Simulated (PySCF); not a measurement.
C5H5O, charge +1, SMILES `c1cc[o+]cc1`.

Level of theory: PBE0/cc-pVDZ (PySCF), at a geometry from GFN2-xTB. No frequency check shows the geometry to be a minimum.

Geometry (Å), atoms numbered from 1:

```
C1      -0.0004    1.3994    0.0000
C2      -1.2014    0.6901    0.0000
C3      -1.1404   -0.6885    0.0000
O4       0.0004   -1.3281    0.0000
C5       1.1408   -0.6879    0.0000
C6       1.2011    0.6907    0.0000
H7      -0.0007    2.4800    0.0000
H8      -2.1551    1.1945    0.0000
H9      -2.0110   -1.3346    0.0000
H10      2.0117   -1.3335    0.0000
H11      2.1545    1.1956    0.0000
```

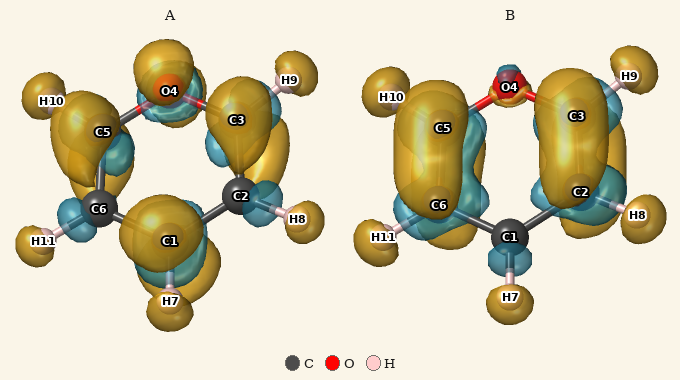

The two Fukui functions at ±0.03 e/Å³ (yellow positive, teal negative).

Which panel is f⁻ (electron removed) and which f⁺ (electron added)?

Answer. A is f⁺, B is f⁻. f⁻ (Hirshfeld-condensed) is largest on C3 and C5 (0.16 each) and C2 and C6 (0.14 each); the vertical ionisation energy is 16.16 eV. f⁺ (Hirshfeld-condensed) is largest on C1 (0.16), C3 and C5 (0.13 each) and O4 (0.11); the vertical electron affinity is 5.82 eV (the stability of the neutral species's solution wasn't checked; rough: the basis has no diffuse functions).

What chemical potential and hardness follow from the two energies?

Answer. μ = −(I + A)/2 = −10.99 eV and η = I − A = 10.33 eV.

The PySCF run took 3.6 min on 1 thread of Arm Neoverse V2 (shared host), peak memory 0.64 GiB.
